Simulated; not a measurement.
# Single-point calculation, with input and output: SnHS$_{2}$

System: SnHS$_{2}$, multiplicity 2.
Method: wB97X/def2-SVP, UKS, core potentials def2-SVP.

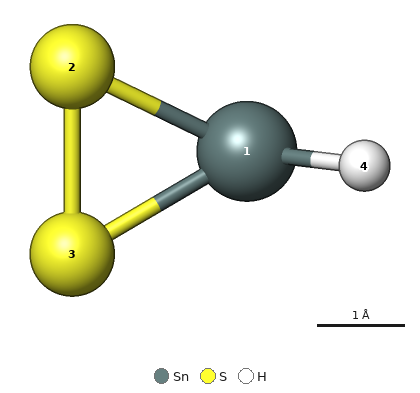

Fig. 1: The structure as given in the input (ball-and-stick view, seen on its broad side; atoms are numbered from 1 in the order of the input). Sticks mark near contacts. Bond lengths as drawn: H–Sn 1.69 Å, S–S 2.18 Å and S–Sn 2.36 to 2.38 Å.

Input file:
```yaml
crystal:
  periodic: [false, false, false]
  atoms:
    - {symbol: Sn, position_ang: [0.658800, -0.125900, 0.009600]}
    - {symbol: S, position_ang: [0.436900, -1.947300, 1.490200]}
    - {symbol: S, position_ang: [0.292300, -2.381600, -0.639300]}
    - {symbol: H, position_ang: [2.143100, 0.633400, -0.268300]}
basis:
  gaussian:
    orbitals: def2-SVP
hamiltonian:
  xc: {name: wB97X}
magnetization:
  spin_polarized: true
  initial_magnetization: 1
```

Launch command:
```bash
dft run job.yaml --threads 1 --pin off --max-ram 2610MiB --events-out events.jsonl --progress --plain --runs-dir runs
```

What the program printed:
```
Functional definition: wB97X
  name "wB97X"
  parameter omega = 0.3/bohr
  parameter cx = 0.157706
  parameter cx1 = 0.726479
  parameter cx2 = 1.04760
  parameter cx3 = -5.70635
  parameter cx4 = 13.2794
  parameter css1 = -4.33879
  parameter css2 = 18.2308
  parameter css3 = -31.7430
  parameter css4 = 17.2901
  parameter cos1 = 2.37031
  parameter cos2 = -11.3995
  parameter cos3 = 6.58405
  parameter cos4 = -3.78132
  exchange = spin_sum(e_x_unif_sr(omega)*poly(b97_u_x, 1 - cx, cx1, cx2, cx3, cx4)) + cx*exact_x_sr(omega)
      + exact_x_lr(omega)
  correlation = spin_sum(e_c_pw_same_spin*poly(b97_u_same, 1, css1, css2, css3, css4))
      + integral(e_c_pw_opposite_spin*poly(b97_u_opposite, 1, cos1, cos2, cos3, cos4))
711 factors; integrals over basis functions are off by at most 9.8e-4 eV
206 factors; integrals over basis functions are off by at most 6.1e-6 eV
mean field evaluation 1: about -27510.4276 eV, gradient 1.2e1 eV
mean field evaluation 2: about -27511.0705 eV, gradient 9.0e0 eV
mean field evaluation 4: about -27511.5811 eV, gradient 4.5e-1 eV
mean field evaluation 8: about -27511.5963 eV, gradient 6.6e-2 eV
mean field evaluation 16: about -27511.5965 eV, gradient 1.1e-3 eV
mean field evaluation 32: about -27510.7612 eV, gradient 6.7e0 eV
mean field -27511.59649136 eV, -1011.0325230277 hartree, gradient 4.3e-5 eV, S^2 0.756540; 2 other end points of the search recorded, 0 dependent functions left out
reference -27511.59646843 eV, -1011.0325221851 hartree; 28, 27 occupied and 39, 40 virtual orbitals, 711 factors
Total energy: -27511.59646843 eV, -1011.0325221851 hartree
```

Key numbers:

| quantity | value |
| --- | --- |
| outcome | converged |
| total energy | −1011.032522 hartree |
| basis functions | 67 |
| ⟨S²⟩ | 0.757 |
| SCF solution under orbital rotations | stable |
| hardware | 1 thread of Intel Xeon (Granite Rapids), 64 GiB of memory available, shared host |
| wall time | 9 s |
| peak memory | 0.29 GiB |
